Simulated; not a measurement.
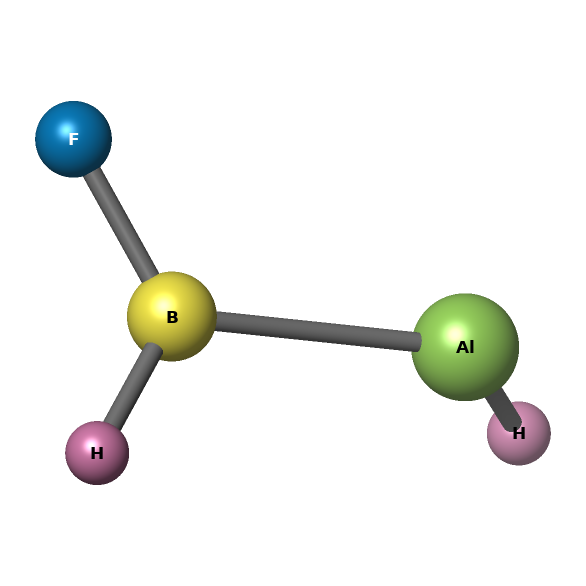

A ball-and-stick model of a molecule.

State: neutral, doublet. The computed structure is the end point of a PBE0-D4/def2-TZVP optimisation. No frequency run is at hand to confirm it as a minimum.

Which formula does it have?

Answer. AlBFH₂, 5 atoms: 1 aluminium, 1 boron, 1 fluorine and 2 hydrogen.

What is the point group of this geometry?

Answer. C1.

Run time: the PBE0-D4/def2-TZVP run behind this (5 atoms in its input) took 20 s on 2 threads of virtual AMD Turin. The host was shared, so the time is rough. The program was a development build.
